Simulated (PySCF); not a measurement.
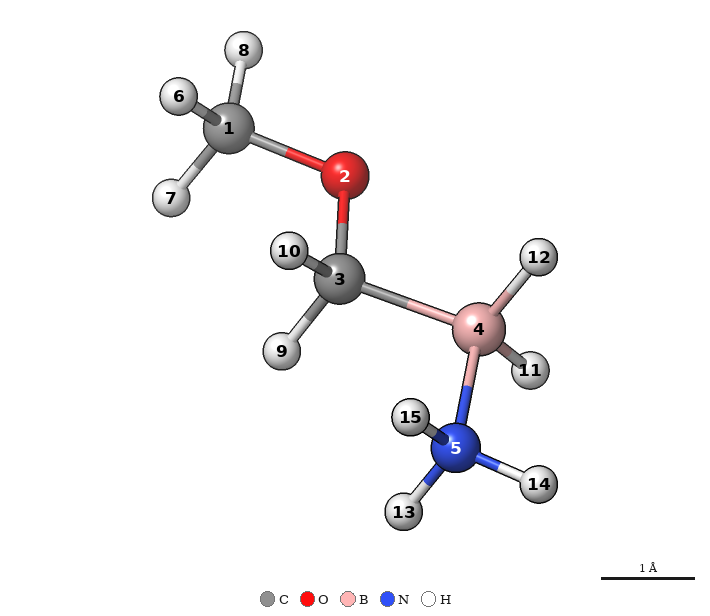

The geometry was computed by an optimisation with GFN2-xTB. No frequency run is at hand to confirm it as a minimum.

Give these bond angles: O2–C1–H6, O2–C1–H8, C1–O2–C3, O2–C3–B4, O2–C3–H9, B4–C3–H9, C3–B4–N5, C3–B4–H11, N5–B4–H11, B4–N5–H14, B4–N5–H13.

```csv
angle,degrees
O2–C1–H6,111.5
O2–C1–H8,107.2
C1–O2–C3,113.3
O2–C3–B4,110.6
O2–C3–H9,108.4
B4–C3–H9,111.8
C3–B4–N5,104.3
C3–B4–H11,112.9
N5–B4–H11,105.8
B4–N5–H14,108.9
B4–N5–H13,108.6
```

Run time: a run of the TDDFT PBE0/def2-SVPD calculation behind this (15 atoms in its input) took 34 s (wall time) on one thread of Arm Neoverse N1, with a peak memory of 0.72 GiB. The host was shared with other jobs.
